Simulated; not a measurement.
**PO: geometry relaxation**

The run: geometry relaxation of PO (Phosphorus monoxide), multiplicity 2, SMILES O=[P]. Method and program: BLYP/cc-pVTZ, UKS.

The geometry comes from this level: PBE0-D4/def2-TZVP. Figures and captions count atoms from 1; the log counts them from 0 in places.

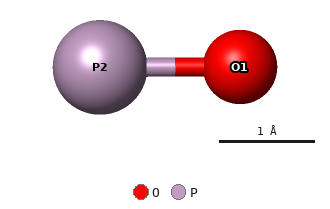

**Figure 1.** The starting structure (ball-and-stick view, seen at a tilt; atoms are numbered from 1 in the order of the input).

The input:
```yaml
crystal:
  periodic: [false, false, false]
  atoms:
    - {symbol: O, position_ang: [0.000000, -0.000000, -0.009450]}
    - {symbol: P, position_ang: [-0.000000, 0.000000, 1.464540]}
basis:
  gaussian: {orbitals: cc-pVTZ}
magnetization: {spin_polarized: true, initial_magnetization: 1}
hamiltonian: {xc: {name: BLYP}}
relax: {f_tol: 0.002}
output: {orbitals: {seedname: orbitals}}
```

Hardware: 1 thread of Arm Neoverse V1, 24 GiB of memory available, shared host.

Launch command:
```bash
dft run job.yaml --threads 1 --pin off --max-ram 3480MiB --events-out events.jsonl --progress --plain --runs-dir runs
```

What the program printed:
```
The last accepted step is kept in runs//last_step.txt (removed where the run ends without a failure and the disk answers)
Functional definition: BLYP
  name "BLYP"
  parameter beta = 0.0042
  parameter a = 0.04918
  parameter b = 0.132
  parameter c = 0.2533
  parameter d = 0.349
  exchange = b88_x(beta = beta)
  correlation = lyp_c(a = a, b = b, c = c, d = d)
432 factors; their error is unknown
mean field evaluation 1: about -11327.5465 eV, gradient 4.9e1 eV
mean field evaluation 2: about -11224.5427 eV, gradient 1.4e2 eV
mean field evaluation 4: about -11335.1293 eV, gradient 1.3e1 eV
mean field evaluation 8: about -11335.8925 eV, gradient 8.0e-2 eV
mean field evaluation 16: about -11335.7773 eV, gradient 4.0e0 eV
mean field -11335.89250599 eV, -416.5863658514 hartree, gradient 3.6e-5 eV, S^2 0.752749; 3 other end points of the search recorded, 0 dependent functions left out
the calculation of the forces begins
reference -11335.89270884 eV, -416.5863733059 hartree; 12, 11 occupied and 52, 53 virtual orbitals, 432 factors
relax step   1: F+E_penalty+E_count = -11335.89250599 eV  Δ(F+E_penalty+E_count) = +0.000e0 eV  max|allowed force component| = 2.029e0 eV/Å  Δτ_max = 0.0000 Å  (51 SCF iters, accepted)
these checks for a lower state are left out or cut short: starts, cluster_reference, orbital_swaps, neighbouring_geometries, increment
432 factors; their error is unknown
mean field evaluation 32: about -11335.9168 eV, gradient 1.8e-5 eV
mean field -11335.91683556 eV, -416.5872599463 hartree, gradient 1.8e-5 eV, S^2 0.752756; 0 other end points of the search recorded, 0 dependent functions left out
the calculation of the forces begins
reference -11335.91703873 eV, -416.5872674127 hartree; 12, 11 occupied and 52, 53 virtual orbitals, 432 factors
relax step   2: F+E_penalty+E_count = -11335.91683556 eV  Δ(F+E_penalty+E_count) = -2.433e-2 eV  max|allowed force component| = 1.029e0 eV/Å  Δτ_max = 0.0080 Å  (31 SCF iters, accepted)
these checks for a lower state are left out or cut short: starts, cluster_reference, orbital_swaps, neighbouring_geometries, increment
432 factors; their error is unknown
mean field -11335.92600593 eV, -416.5875969512 hartree, gradient 1.8e-5 eV, S^2 0.752763; 0 other end points of the search recorded, 0 dependent functions left out
the calculation of the forces begins
reference -11335.92620943 eV, -416.5876044299 hartree; 12, 11 occupied and 52, 53 virtual orbitals, 432 factors
relax step   3: F+E_penalty+E_count = -11335.92600593 eV  Δ(F+E_penalty+E_count) = -9.170e-3 eV  max|allowed force component| = 7.269e-2 eV/Å  Δτ_max = 0.0084 Å  (31 SCF iters, accepted)
these checks for a lower state are left out or cut short: starts, cluster_reference, orbital_swaps, neighbouring_geometries, increment
432 factors; their error is unknown
mean field -11335.92605477 eV, -416.5875987463 hartree, gradient 7.9e-5 eV, S^2 0.752763; 0 other end points of the search recorded, 0 dependent functions left out
the calculation of the forces begins
reference -11335.92625831 eV, -416.5876062260 hartree; 12, 11 occupied and 52, 53 virtual orbitals, 432 factors
relax step   4: F+E_penalty+E_count = -11335.92605477 eV  Δ(F+E_penalty+E_count) = -4.885e-5 eV  max|allowed force component| = 6.579e-3 eV/Å  Δτ_max = 0.0007 Å  (22 SCF iters, accepted)
these checks for a lower state are left out or cut short: starts, cluster_reference, orbital_swaps, neighbouring_geometries, increment
432 factors; their error is unknown
mean field -11335.92605518 eV, -416.5875987611 hartree, gradient 6.0e-6 eV, S^2 0.752763; 0 other end points of the search recorded, 0 dependent functions left out
the calculation of the forces begins
reference -11335.92625871 eV, -416.5876062408 hartree; 12, 11 occupied and 52, 53 virtual orbitals, 432 factors
relax step   5: F+E_penalty+E_count = -11335.92605518 eV  Δ(F+E_penalty+E_count) = -4.051e-7 eV  max|allowed force component| = 4.779e-6 eV/Å  Δτ_max = 0.0001 Å  (21 SCF iters, accepted)
432 factors; their error is unknown
mean field evaluation 64: about -11335.9261 eV, gradient 1.2e-2 eV
```

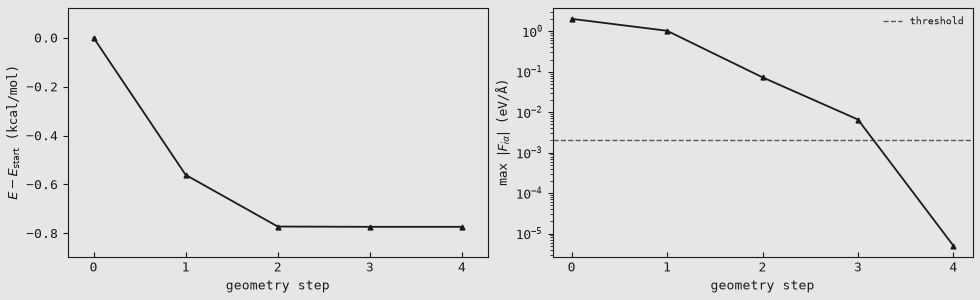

**Figure 2.** Progress of the relaxation, step by step (the first geometry is step 0 here and step 1 in the log).

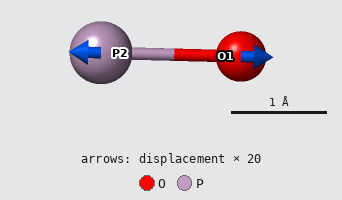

**Figure 3.** The starting structure with the displacements as blue arrows, magnified 20 times (ball-and-stick view, seen at a tilt). The two geometries are laid on each other by the best rigid fit. The largest moves after the best rigid fit, 0.017 Å, are those of O1 and P2. By element the largest moves are P 0.017 Å, O 0.017 Å. Among the contacts that change: O1–P2 1.474 → 1.508 Å. After 4 geometry steps the energy has fallen by 0.77 kcal/mol. The largest force component goes from 2 to under 0.0001 eV/Å. (Atoms are counted from 1 in the order of the input.)

```
mean field -11335.92605518 eV, -416.5875987611 hartree, gradient 9.1e-6 eV, S^2 0.752763; 2 other end points of the search recorded, 0 dependent functions left out
the calculation of the forces begins
reference -11335.92625871 eV, -416.5876062408 hartree; 12, 11 occupied and 52, 53 virtual orbitals, 432 factors
Total energy: -11335.92625871 eV, -416.5876062408 hartree
Atom 0 at    -0.000000    -0.000000    -0.026573 Å, force    -0.000000     0.000000     0.000005 eV/Å
Atom 1 at     0.000000     0.000000     1.481663 Å, force     0.000000    -0.000000    -0.000005 eV/Å
Dipole moment:    -0.000000    -0.000000     0.399387 e Å
```

Trajectory as extended XYZ (Å, eV, eV/Å), 5 frames, from step=1 to step=5:
```
2
Properties=species:S:1:pos:R:3:forces:R:3 step=1 energy=-11335.89251
O     0.0000    0.0000   -0.0095    0.0000   0.0000  -2.0285
P     0.0000    0.0000    1.4645    0.0000   0.0000   2.0285
2
Properties=species:S:1:pos:R:3:forces:R:3 step=2 energy=-11335.91684
O     0.0000    0.0000   -0.0174    0.0000   0.0000  -1.0292
P     0.0000    0.0000    1.4725    0.0000   0.0000   1.0292
2
Properties=species:S:1:pos:R:3:forces:R:3 step=3 energy=-11335.92601
O     0.0000    0.0000   -0.0259    0.0000   0.0000  -0.0727
P     0.0000    0.0000    1.4810    0.0000   0.0000   0.0727
2
Properties=species:S:1:pos:R:3:forces:R:3 step=4 energy=-11335.92605
O     0.0000    0.0000   -0.0266    0.0000   0.0000   0.0066
P     0.0000    0.0000    1.4817    0.0000   0.0000  -0.0066
2
Properties=species:S:1:pos:R:3:forces:R:3 step=5 energy=-11335.92605
O     0.0000    0.0000   -0.0266    0.0000   0.0000   0.0000
P     0.0000    0.0000    1.4817    0.0000   0.0000   0.0000
```

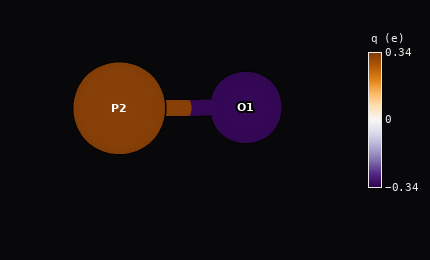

**Figure 4.** Mulliken charges, as the colour of each atom (ball-and-stick view, seen at a tilt; atoms are numbered from 1 in the order of the input). By element: O −0.33 and P +0.33 e.

Results in brief:

| quantity | value |
| --- | --- |
| outcome | converged |
| total energy | −416.587606 hartree |
| basis functions | 64 |
| largest force | 0.000 eV/Å |
| ⟨S²⟩ | 0.753 |
| SCF solution under orbital rotations | stable |
| HOMO (either spin) | −4.34 eV |
| LUMO (either spin) | −4.17 eV |
| dipole moment | 1.92 D |
| wall time | 6.9 s |
| peak memory | 0.1 GiB |
